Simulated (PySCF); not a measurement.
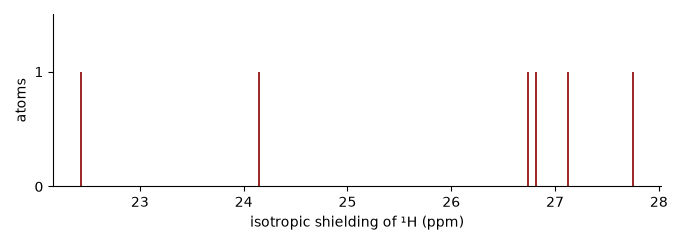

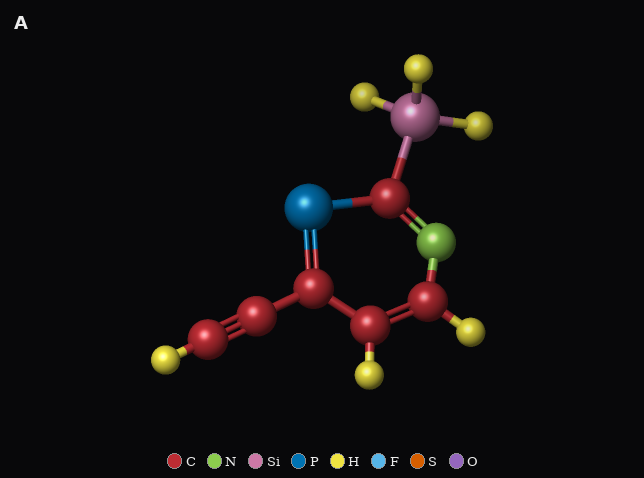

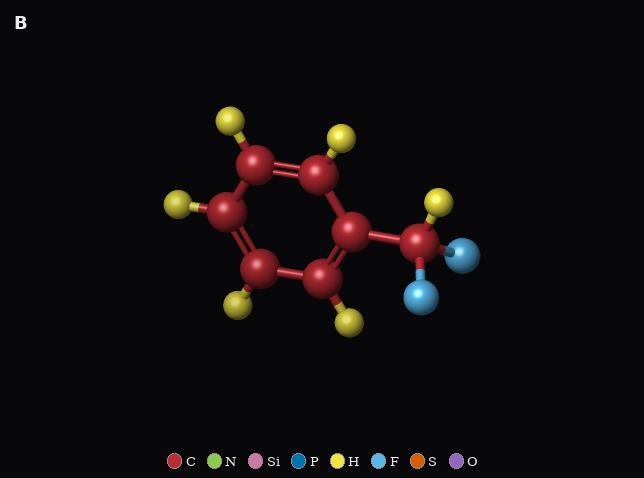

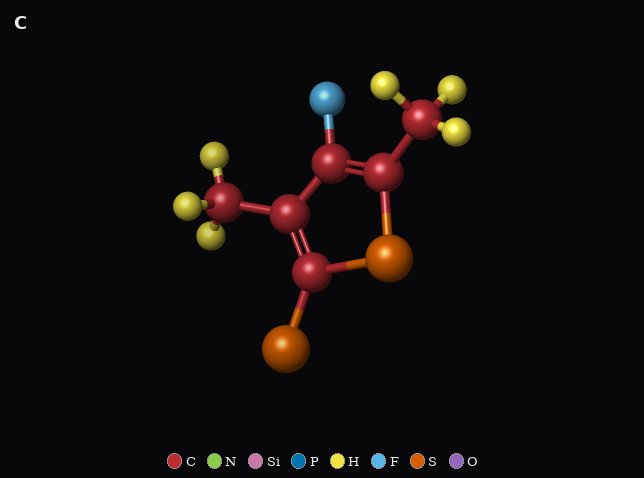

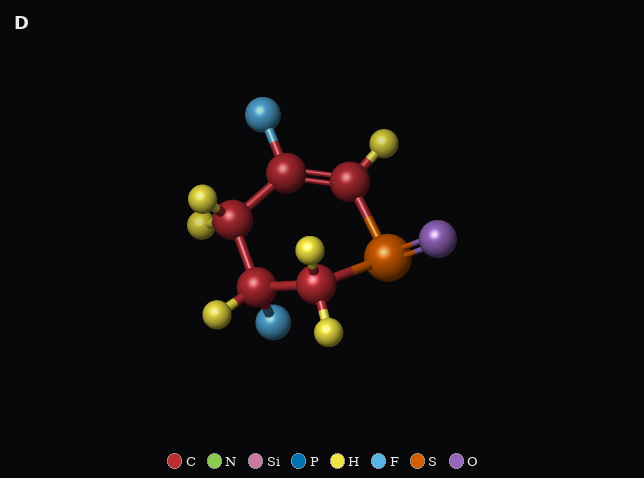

The sticks are computed shieldings of one of the molecules, for one fixed geometry (GFN2-xTB) with near-equal lines merged to their mean. Low shielding means a high chemical shift. Method: GIAO PBE0/pcSseg-1 NMR shielding, non-relativistic, gas phase (PySCF 2.14.0).

### Which molecule gives this pattern?

A, `C#Cc1ccnc([SiH3])p1`. Its 6 H atoms give lines at 22.43, 24.15, 26.74, 26.82, 27.12, 27.75 ppm.

The geometry is semi-empirical. Around P, Si such bond lengths and angles can be off by a tenth of an ångström or more and by several degrees, and values that hang on the shape move with them.

Cost: 4 timed runs behind this (PBE0/pcSseg-1 NMR shielding; inputs of 15 atoms) took 21 to 40 s of wall time each, on one thread of AMD EPYC 9R45 or Intel Xeon Platinum 8488C. The hosts were shared with other jobs.
